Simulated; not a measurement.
# Scatterers in a Rh chain started as a zigzag, part 2 of 3

Aim: how strongly do single defects scatter electrons in this chain?

DFT RPBE, plane waves, PAW; relaxation of a chain's period (the session's first sound run).

So far. Step 2 (The relaxed wire): The cell's length comes to 2.579 Å with an absolute moment of 2.95 μB a cell. That is -46 % against the start, more than a small adjustment.

## 3. Bands of the perfect wire

This step: DFT RPBE, plane waves, PAW; channels and complex bands of a perfect chain.

At the relaxed period the Bloch states of the perfect chain are found at each energy: those that move forward count the open channels, and those that decay describe how a disturbance dies away inside the wire itself. An energy step of 0.035 eV is under the 0.039 eV that the program asks for its thermal average at 300 K.

The input, input.yaml:

```yaml
crystal:
  lattice:
    - [9.0, 0.0, 0.0]
    - [0.0, 7.5, 0.0]
    - [0.0, 0.0, 2.5785587089]
  atoms:
    - { symbol: Rh, position: [0.380537075, 0.5, 0.0], spin: 1.23 }
    - { symbol: Rh, position: [0.619462925, 0.5, 0.5], spin: 1.23 }
magnetization:
  spin_polarized: true
kpoints:
  mp_grid: { grid: [1, 1, 32] }
scf:
  occupations: { method: fermi_dirac, width: 0.05 }
hamiltonian:
  xc: rpbe
output:
  transmission:
    e_range: [-2, 2]
    de: 0.035
    kmesh: [1, 1]
    reduced_basis: true
    leads: [[0, 0]]
```

Command:

```bash
$ dft run input.yaml --threads 4 --pin off --max-ram 8192MiB --backend cpu --events-out ev --progress --plain --runs-dir out
```

Numbers of over 12 decimals in the logs are rounded to 6 here.

What it wrote:

```text
[...]
Crystal: 2 atoms, lattice volume = 174.053 Å³
Basis set: ecut = 420 eV, 3407 PW (Γ)
Bands: 23, of which v1, the nominal top of the filled ones, is band 17 counted from 1 (16 counted from 0)
Symmetry: 8 space group operations
[...]
k-points: 17 of 32
[...]
Starting moments: Σ|m| = 2.46 μB on 2 of 2 sites
[...]
SCF iter   1: F=—  HF=-12816.890042 eV  |F-HF|=—  |Δ(HF+E_count)|=         —  Δρ=1.67e-2 (↑1.24e-2 ↓1.67e-2)  dr2=2.29e0  dr2_m=7.26e-2  M=2.728 μB ∫|m|=2.731 μB  β_m=0.30  ethr=3.10e-3  ⟨swp⟩=6.1  Hψ=3549  notcnv=0
[...]
SCF iter   9: F=-12816.291502 eV  HF=-12816.291502 eV  |F-HF|=7.93e-10  |Δ(HF+E_count)|=   6.22e-8  Δρ=3.01e-6 (↑1.00e-6 ↓3.01e-6)  dr2=7.97e-9  dr2_m=4.15e-9  M=2.860 μB ∫|m|=2.893 μB  ethr=1.30e-10  ⟨swp⟩=3.6  Hψ=2926  notcnv=0
SCF 1 converged in 9 iterations: F = -12816.291502 eV  dr2 = 7.97e-9
[...]
transmission: 8 of 48 steps passed
transmission: 12 of 48 steps passed
[...]
transmission: 48 of 48 steps passed
SCF converged after 9 iterations
Magnetization: 2.8604 μB (18.4302 up, 15.5698 down)
Absolute magnetization: 2.8930 μB (∫|ρ↑−ρ↓|, with the PAW one-centre terms)
[...]
Per-site moments (μB) at R_I (Å): [(1.211940, 1.034230), (1.211940, 1.034230)]
Free energy (F): -12816.291502 eV
[...]
Internal energy: -12816.253200 eV  (E = F + TS)
E sigma→0 (E₀):  -12816.272351 eV
Entropy (-TS):   -0.038302 eV (-19.151 meV/atom)
Fermi energy:    -0.208633 eV
[...]
--- Band table (eV; the first three rows and the last of 34) ---
  k-point 0 ↑: bands = [... 13 lower, -1.9873, -1.4784, -1.3586, -0.7666, -0.3118, -0.0782, 0.3888, 1.9661, ... 2 higher]
  k-point 1 ↑: bands = [... 13 lower, -2.0460, -1.4552, -1.3785, -0.7757, -0.3665, -0.0344, 0.3099, 2.0262, ... 2 higher]
  k-point 2 ↑: bands = [... 13 lower, -2.1079, -1.4404, -1.4063, -0.7985, -0.5147, 0.0888, 0.1119, 2.1918, ... 2 higher]
  k-point 16 ↓: bands = [... 13 lower, -0.3152, -0.1984, -0.1984, 0.4764, 0.4764, 4.4198, 4.4198, 7.2770, ... 2 higher]
--- Transmission ---
  basis      : 595 plane waves across, 4 finite elements along
  points     : 1, standing for a mesh of 1 x 1
  filling    : by the input's occupations and mesh, since the crystals that have channels conduct as metals do. If one of these is a semiconductor, that mesh has misplaced its level
  energies   : 115 from -2.000000 to 1.990000 eV about the Fermi level, 0.035000 eV apart; the leads are filled to 0.000000 eV, and channels, transmission and decay are at -0.005000 eV
  crystal 0  : Rh2, at the sites [0, 0], period 2.5786 Å: whole cells are its period
    offset         : up to 0.0000 Å between an atom of the period and one for which it stands
    filled         : 4.9 meV under the level at which it is neutral
    channels       : 2.000000e0 up, 6.000000e0 down
    conductance    : 4.6021e14 S/m² at 300 K; may be off by some 0.0 % by where its bands' edges are placed, 0.1 % from the distance to neutral
```

Elapsed: 54 s, on 4 threads of Arm Neoverse V2, shared host; peak memory 0.8 GiB.

Reading the cycles: dr2 is the Hartree energy of the density residual (eV), the measure of convergence; HF is the Harris–Foulkes estimate of the energy, which meets the free energy F at convergence.

Numbers from this step:

| Quantity | Value |
| --- | --- |
| energy at zero smearing | -12816.2724 eV |
| total moment | 2.860 μB |
| absolute moment | 2.893 μB |
| channels at the energy nearest the Fermi level, spin up | 2 |
| channels at the energy nearest the Fermi level, spin down | 6 |
| conductance of the lead as this run defines it | 4.009 G₀ |
| band gap | 0 eV |

Table of open channels of the lead by energy, zero at the Fermi level:

| energy (eV) | spin up | spin down |
| --- | --- | --- |
| -2.0000 | 4 | 1 |
| -1.7550 | 4 | 4 |
| -1.5100 | 6 | 4 |
| -1.2650 | 7 | 4 |
| -0.9850 | 6 | 4 |
| -0.7400 | 4 | 4 |
| -0.4950 | 5 | 6 |
| -0.2500 | 5 | 7 |
| -0.0050 | 2 | 6 |
| 0.2400 | 3 | 6 |
| 0.4850 | 3 | 6 |
| 0.7650 | 2 | 3 |
| 1.0100 | 2 | 3 |
| 1.2550 | 2 | 3 |
| 1.5000 | 2 | 3 |
| 1.7450 | 2 | 2 |

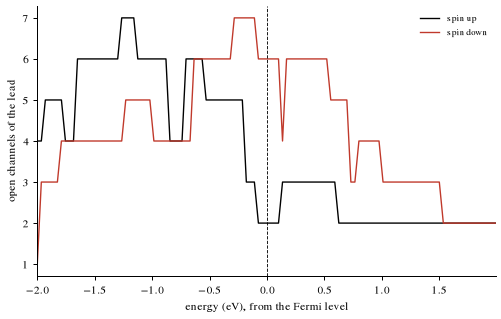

Open channels of the lead, plotted against energy.

Spin up; the slowest values at each energy, most degenerate partners merged, listed up to 1.5 1/Å. Im kz of the slowest decaying states against energy, zero at the Fermi level:

| energy (eV) | decay 1 (Å⁻¹) | decay 2 (Å⁻¹) | decay 3 (Å⁻¹) | decay 4 (Å⁻¹) |
| --- | --- | --- | --- | --- |
| -2.000 | 0.159 | 0.239 | 0.353 | 0.815 |
| -1.510 | 0.127 | 0.292 | 0.614 | 0.982 |
| -0.985 | 0.190 | 0.242 | 0.312 | 0.692 |
| -0.495 | 0.174 | 0.247 | 0.481 | 0.555 |
| -0.005 | 0.0980 | 0.129 | 0.203 | 0.364 |
| 0.485 | 0.208 | 0.355 | 0.437 | 0.801 |
| 1.010 | 0.145 | 0.235 | 0.449 | 0.484 |
| 1.500 | 0.166 | 0.214 | 0.511 | 0.513 |

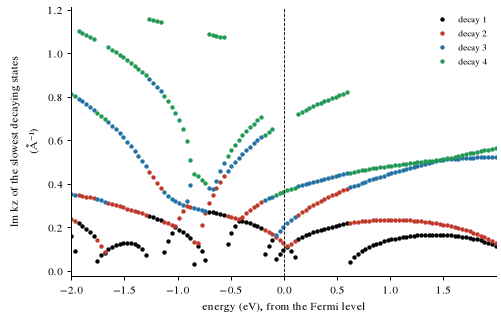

Im kz of the slowest decaying states against energy.

Spin down; the slowest values at each energy, most degenerate partners merged, listed up to 1.5 1/Å. The Im kz of the slowest decaying states by energy, zero at the Fermi level:

| energy (eV) | decay 1 (Å⁻¹) | decay 2 (Å⁻¹) | decay 3 (Å⁻¹) | decay 4 (Å⁻¹) |
| --- | --- | --- | --- | --- |
| -2.000 | 0.0200 | 0.143 | 0.226 | 0.412 |
| -1.510 | 0.297 | 0.342 | 0.345 | 0.885 |
| -0.985 | 0.0326 | 0.242 | 0.349 | 0.737 |
| -0.495 | 0.156 | 0.282 | 0.514 | 0.958 |
| -0.005 | 0.153 | 0.170 | 0.258 | 0.736 |
| 0.485 | 0.173 | 0.416 | 0.452 | 0.945 |
| 1.010 | 0.0141 | 0.228 | 0.340 | 0.662 |
| 1.500 | 0.154 | 0.354 | 0.412 | 0.774 |

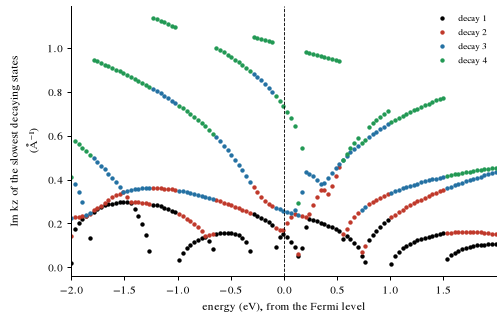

Im kz of the slowest decaying states, plotted against energy.

By hand: the program gives 4.6021 × 10^14 S/m² over the cell's cross-section of 67.50 Å² = 6.750 × 10^-19 m², so one cell conducts 3.106 × 10^-4 S. Divided by G0 = 2e²/h = 7.748 × 10^-5 S this is 4.01 G0, a resistance of 3.22 kΩ.

At the computed energy nearest the Fermi level there are 2 spin-up and 6 spin-down channels, and the thermal average gives 4.01 G₀.

## 4. Relaxation of the scattering region

This step: DFT RPBE, plane waves, PAW; relaxation of a junction in a chain, ends held.

System of this step: Rh chain started as a zigzag, one Rh replaced by Si. The cell holds 14 atoms: 13 Rh and 1 Si. Its edges and angles: a = 9.000 Å, b = 7.500 Å, c = 18.050 Å, α = 90.0°, β = 90.0°, γ = 90.0°. Regions: held atoms, 12 atoms (12 Rh); free atoms, 2 atoms (1 Si and 1 Rh). Vacuum lies along a and b. The structure's axis is c.

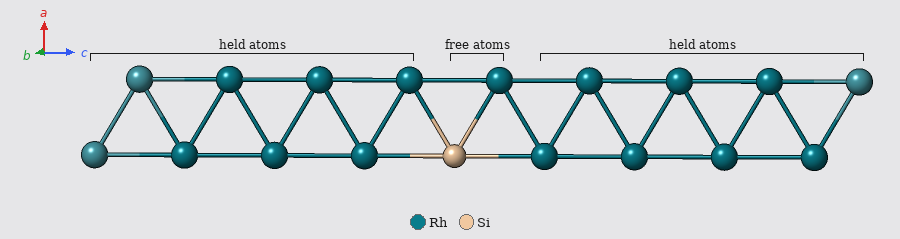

The cell of this step (rhodium blue, silicon light orange). Some periodic images of atoms are drawn too.

2 atoms at the defect are free to relax, while 12 stay where the perfect chain has them, so that the ends still repeat as a lead.

The input, input.yaml:

```yaml
crystal:
  lattice:
    - [9.0, 0.0, 0.0]
    - [0.0, 7.5, 0.0]
    - [0.0, 0.0, 18.0499109622]
  atoms:
    - { symbol: Rh, position: [0.380537075, 0.5, 0.0], spin: 1.23 }
    - { symbol: Rh, position: [0.619462925, 0.5, 0.071428571], spin: 1.23 }
    - { symbol: Rh, position: [0.380537075, 0.5, 0.142857143], spin: 1.23 }
    - { symbol: Rh, position: [0.619462925, 0.5, 0.214285714], spin: 1.23 }
    - { symbol: Rh, position: [0.380537075, 0.5, 0.285714286], spin: 1.23 }
    - { symbol: Rh, position: [0.619462925, 0.5, 0.357142857], spin: 1.23 }
    - { symbol: Si, position: [0.380537075, 0.5, 0.428571429] }
    - { symbol: Rh, position: [0.619462925, 0.5, 0.5], spin: 1.23 }
    - { symbol: Rh, position: [0.380537075, 0.5, 0.571428571], spin: 1.23 }
    - { symbol: Rh, position: [0.619462925, 0.5, 0.642857143], spin: 1.23 }
    - { symbol: Rh, position: [0.380537075, 0.5, 0.714285714], spin: 1.23 }
    - { symbol: Rh, position: [0.619462925, 0.5, 0.785714286], spin: 1.23 }
    - { symbol: Rh, position: [0.380537075, 0.5, 0.857142857], spin: 1.23 }
    - { symbol: Rh, position: [0.619462925, 0.5, 0.928571429], spin: 1.23 }
magnetization:
  spin_polarized: true
kpoints:
  mp_grid: { grid: [1, 1, 4] }
scf:
  occupations: { method: fermi_dirac, width: 0.05 }
hamiltonian:
  xc: rpbe
relax:
  constraints: [{ sites: [0, 1, 2, 3, 4, 5, 8, 9, 10, 11, 12, 13] }]
  f_tol: 0.03
  max_steps: 40
```

What it wrote:

```text
Warning: crystal.symmetry: narrowed to the stabiliser of the relax constraints — unitary ops 4 → 2; lowered at sites 5, 7 (the operations that carried what is held of a site onto what its image site leaves free; the constrained walk keeps no symmetry that its constraints do not admit)
[...]
Crystal: 14 atoms, lattice volume = 1218.369 Å³
Basis set: ecut = 420 eV, 23847 PW (Γ), exchange–correlation on 128×108×250 points (8 copies of the dense FFT grid, shifted against one another)
Bands: 145, of which v1, the nominal top of the filled ones, is band 113 counted from 1 (112 counted from 0)
Symmetry: 2 space group operations
k-points: 3 of 4 (time reversal used)
[...]
Starting moments: Σ|m| = 15.99 μB on 13 of 14 sites
[...]
SCF iter   1: F=—  HF=-83949.179434 eV  |F-HF|=—  |Δ(HF+E_count)|=         —  Δρ=1.58e-2 (↑1.39e-2 ↓1.58e-2)  dr2=1.61e1  dr2_m=4.77e-1  M=16.186 μB ∫|m|=16.346 μB  β_m=0.30  ethr=3.10e-3  ⟨swp⟩=7.0  Hψ=3436  notcnv=0  defer=8
[...]
SCF iter  12: F=-83945.121317 eV  HF=-83945.121324 eV  |F-HF|=7.24e-6  |Δ(HF+E_count)|=   5.74e-6  Δρ=2.50e-5 (↑5.75e-6 ↓2.50e-5)  dr2=9.85e-6  dr2_m=1.84e-6  M=17.646 μB ∫|m|=18.042 μB  ethr=1.65e-9  ⟨swp⟩=1.8  Hψ=2509  notcnv=0
SCF 1 converged in 12 iterations: F = -83945.121317 eV  dr2 = 9.85e-6
[...]
relax step   1: F+E_penalty+E_count = -83945.12131672 eV  Δ(F+E_penalty+E_count) = +0.000e0 eV  max|allowed force component| = 1.524e0 eV/Å  Δτ_max = 0.0000 Å  (12 SCF iters, dr2 threshold 2.25e-5 eV, accepted)
[...]
SCF iter   7: F=-83945.314141 eV  HF=-83945.314198 eV  |F-HF|=5.74e-5  |Δ(HF+E_count)|=   2.15e-5  Δρ=6.24e-5 (↑1.52e-5 ↓6.24e-5)  dr2=7.41e-5  dr2_m=1.08e-5  M=17.559 μB ∫|m|=17.921 μB  ethr=2.23e-8  ⟨swp⟩=2.0  Hψ=2838  notcnv=0
SCF 2 converged in 7 iterations: F = -83945.314141 eV  dr2 = 7.41e-5
[...]
relax step   2: F+E_penalty+E_count = -83945.31414078 eV  Δ(F+E_penalty+E_count) = -1.928e-1 eV  max|allowed force component| = 6.473e-1 eV/Å  Δτ_max = 0.1548 Å  (7 SCF iters, dr2 threshold 1.00e-4 eV, accepted)
SCF iter   1: F=—  HF=-83945.340964 eV  |F-HF|=—  |Δ(HF+E_count)|=         —  Δρ=7.34e-4 (↑7.34e-4 ↓7.13e-4)  dr2=2.05e-2  dr2_m=2.17e-3  M=17.527 μB ∫|m|=17.883 μB  β_m=0.65  ethr=1.04e-4  ⟨swp⟩=4.0  Hψ=2110  notcnv=0  defer=74
[...]
SCF iter   8: F=-83945.338231 eV  HF=-83945.338251 eV  |F-HF|=1.99e-5  |Δ(HF+E_count)|=   1.31e-5  Δρ=3.67e-5 (↑1.03e-5 ↓3.67e-5)  dr2=2.54e-5  dr2_m=3.48e-6  M=17.457 μB ∫|m|=17.802 μB  ethr=3.46e-9  ⟨swp⟩=2.0  Hψ=2821  notcnv=0
SCF 3 converged in 8 iterations: F = -83945.338231 eV  dr2 = 2.54e-5
relax step   3: F+E_penalty+E_count = -83945.33823096 eV  Δ(F+E_penalty+E_count) = -2.409e-2 eV  max|allowed force component| = 1.957e-1 eV/Å  Δτ_max = 0.0980 Å  (8 SCF iters, dr2 threshold 2.62e-5 eV, accepted)
[...]
relax step   4: F+E_penalty+E_count = -83945.34112852 eV  Δ(F+E_penalty+E_count) = -2.898e-3 eV  max|allowed force component| = 5.332e-2 eV/Å  Δτ_max = 0.0291 Å  (10 SCF iters, dr2 threshold 3.50e-6 eV, accepted)
SCF iter   1: F=—  HF=-83945.342361 eV  |F-HF|=—  |Δ(HF+E_count)|=         —  Δρ=1.91e-4 (↑1.05e-4 ↓1.91e-4)  dr2=2.27e-4  dr2_m=1.38e-4  M=17.412 μB ∫|m|=17.759 μB  β_m=0.65  ethr=1.01e-6  ⟨swp⟩=2.5  Hψ=1537  notcnv=0  defer=74
[...]
SCF iter   9: F=-83945.341350 eV  HF=-83945.341350 eV  |F-HF|=7.09e-9  |Δ(HF+E_count)|=  4.51e-10  Δρ=6.43e-7 (↑1.83e-7 ↓6.43e-7)  dr2=8.93e-9  dr2_m=1.20e-9  M=17.407 μB ∫|m|=17.754 μB  ethr=1.02e-11  ⟨swp⟩=2.0  Hψ=2197  notcnv=0
SCF 5 converged in 9 iterations: F = -83945.341350 eV  dr2 = 8.93e-9
relax step   5: F+E_penalty+E_count = -83945.34135010 eV  Δ(F+E_penalty+E_count) = -2.216e-4 eV  max|allowed force component| = 6.004e-3 eV/Å  Δτ_max = 0.0078 Å  (9 SCF iters, accepted)
SCF converged after 9 iterations
Magnetization: 17.4074 μB (121.2037 up, 103.7963 down)
Absolute magnetization: 17.7534 μB (∫|ρ↑−ρ↓|, with the PAW one-centre terms)
[...]
Per-site moments (μB) at R_I (Å): [(1.187236, 1.034230), (1.216051, 1.034230), (1.244149, 1.034230), (1.182826, 1.034230), (1.030830, 1.034230), (0.779607, 0.952539), (-0.020208, 0.950412), (0.760246, 0.950412), (1.004118, 1.034230), (1.183952, 1.034230), (1.243594, 1.034230), (1.218682, 1.034230), (1.187948, 1.034230), (1.201220, 1.034230)]
Free energy (F): -83945.341350 eV
[...]
Internal energy: -83945.060364 eV  (E = F + TS)
E sigma→0 (E₀):  -83945.200857 eV
Entropy (-TS):   -0.280986 eV (-20.070 meV/atom)
Fermi energy:    -0.378720 eV
[...]
--- Forces (eV/Å), atoms counted from 1 ---
  atom   1  Rh     0.05538291     0.00000000    -0.00675548
  atom   2  Rh     0.03551682    -0.00000000     0.05079067
  atom   3  Rh     0.02468281    -0.00000000     0.09576332
  atom   4  Rh    -0.21351839     0.00000000    -0.10731470
  atom   5  Rh    -0.12059915    -0.00000000     0.71255742
  atom   6  Rh     0.26623671    -0.00000000     0.23765927
  atom   7  Si    -0.00006353     0.00000000    -0.00163705
  atom   8  Rh     0.00447549     0.00000000    -0.00600353
  atom   9  Rh     0.11987646     0.00000000    -0.85510526
  atom  10  Rh    -0.21165235    -0.00000000     0.01944573
  atom  11  Rh     0.03367782     0.00000000    -0.07447943
  atom  12  Rh     0.03333460     0.00000000    -0.07888410
  atom  13  Rh     0.06448566    -0.00000000     0.01660372
  atom  14  Rh    -0.09180008     0.00000000    -0.00264074
  max |Σ_I F_I| component: 3.58e-5 eV/Å
--- Relaxed structure (5 steps of the walk, 5 accepted, 0 SCFs on fresh bases) ---
  F+E_penalty+E_count = -83945.34135010 eV   max|allowed force component| = 6.004e-3 eV/Å
  atoms:
    - { symbol: Rh, position: [0.380537, 0.500000, 7.142855156556342e-11] }
    - { symbol: Rh, position: [0.619463, 0.500000, 0.071429] }
    - { symbol: Rh, position: [0.380537, 0.500000, 0.142857] }
    - { symbol: Rh, position: [0.619463, 0.500000, 0.214286] }
    - { symbol: Rh, position: [0.380537, 0.500000, 0.285714] }
    - { symbol: Rh, position: [0.619463, 0.500000, 0.357143] }
    - { symbol: Si, position: [0.408538, 0.500000, 0.429986] }
    - { symbol: Rh, position: [0.624373, 0.500000, 0.498630] }
    - { symbol: Rh, position: [0.380537, 0.500000, 0.571429] }
    - { symbol: Rh, position: [0.619463, 0.500000, 0.642857] }
    - { symbol: Rh, position: [0.380537, 0.500000, 0.714286] }
    - { symbol: Rh, position: [0.619463, 0.500000, 0.785714] }
    - { symbol: Rh, position: [0.380537, 0.500000, 0.857143] }
    - { symbol: Rh, position: [0.619463, 0.500000, 0.928571] }
```

It took 2.1 min on 4 threads; peak memory 2.9 GiB; 7.4 min of CPU time.

The steps of the relaxation:

| step | energy less that of the first step (eV) | largest force component (eV/Å) |
| --- | --- | --- |
| 1 | 0.0000 | 1.5243 |
| 2 | -0.1928 | 0.6473 |
| 3 | -0.2169 | 0.1957 |
| 4 | -0.2198 | 0.0533 |
| 5 | -0.2200 | 0.0060 |

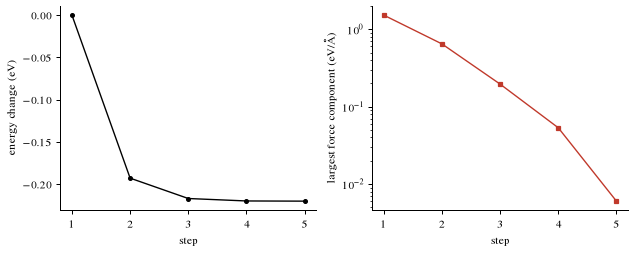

Energy and largest force along the relaxation.

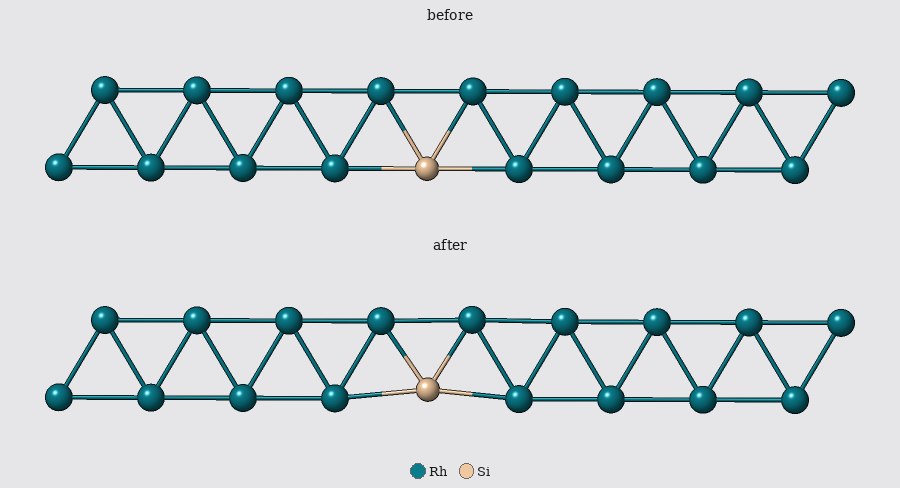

Before and after, at one scale.

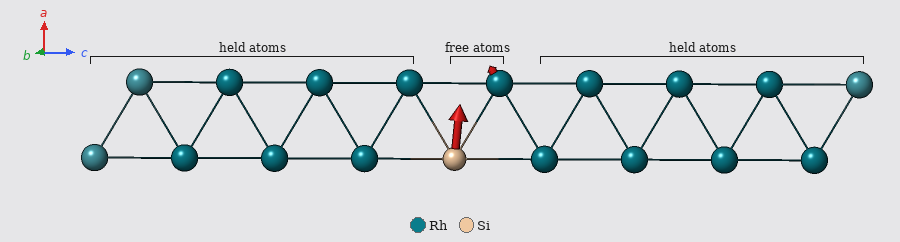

Displacements in the relaxation, exaggerated; the longest in the cell stands for 0.25 Å. Some periodic images of atoms are drawn too.

The atoms that moved most (Å):

| atom | dx | dy | dz | length |
| --- | --- | --- | --- | --- |
| Si7 | 0.252 | 0.000 | 0.026 | 0.253 |
| Rh8 | 0.044 | 0.000 | -0.025 | 0.051 |

The relaxed structure:

```cif
data_structure
_symmetry_space_group_name_H-M 'P 1'
_symmetry_Int_Tables_number 1
_cell_length_a 9.0000
_cell_length_b 7.5000
_cell_length_c 18.0499
_cell_angle_alpha 90.000
_cell_angle_beta 90.000
_cell_angle_gamma 90.000
_cell_volume 1218.37
loop_
_atom_site_label
_atom_site_type_symbol
_atom_site_fract_x
_atom_site_fract_y
_atom_site_fract_z
_atom_site_occupancy
Rh1 Rh 0.38054 0.50000 0.00000 1
Rh2 Rh 0.61946 0.50000 0.07143 1
Rh3 Rh 0.38054 0.50000 0.14286 1
Rh4 Rh 0.61946 0.50000 0.21429 1
Rh5 Rh 0.38054 0.50000 0.28571 1
Rh6 Rh 0.61946 0.50000 0.35714 1
Si7 Si 0.40854 0.50000 0.42999 1
Rh8 Rh 0.62437 0.50000 0.49863 1
Rh9 Rh 0.38054 0.50000 0.57143 1
Rh10 Rh 0.61946 0.50000 0.64286 1
Rh11 Rh 0.38054 0.50000 0.71429 1
Rh12 Rh 0.61946 0.50000 0.78571 1
Rh13 Rh 0.38054 0.50000 0.85714 1
Rh14 Rh 0.61946 0.50000 0.92857 1
```

Numbers from this step:

| Quantity | Value |
| --- | --- |
| energy at zero smearing | -83945.2009 eV |
| total moment | 17.41 μB |
| absolute moment | 17.75 μB |

Site moment by atom:

| atom | site moment (μB) |
| --- | --- |
| Rh1 | 1.19 |
| Rh2 | 1.22 |
| Rh3 | 1.24 |
| Rh4 | 1.18 |
| Rh5 | 1.03 |
| Rh6 | 0.78 |
| Si7 | -0.02 |
| Rh8 | 0.76 |
| Rh9 | 1.00 |
| Rh10 | 1.18 |
| Rh11 | 1.24 |
| Rh12 | 1.22 |
| Rh13 | 1.19 |
| Rh14 | 1.20 |

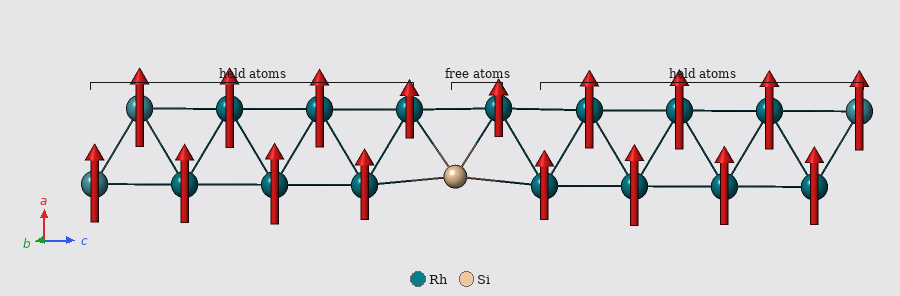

Site moment as arrows, the longest 1.24 μB. Up and down stand for the sign. Arrows give size and sign along the axis of quantisation, drawn up and down the page. Some periodic images of atoms are drawn too.

The largest force component on a free atom ends at 0.006 eV/Å, under the limit of 0.03. Si ends nearest to Rh at 2.30 Å, Rh at 2.31 Å, Rh at 2.57 Å and Rh at 2.62 Å.

(Part 2 of 3 ends here.)

[Logs are printed without paths, hosts, clocks, repeated set-up lines and the standing remarks that a program may print on its own settings, such as how far it seeks lower states.]

[Hosts, paths, dates, database ids (printed as entryN), source tags and the programs' standing remarks are cut or masked in the printed files.]
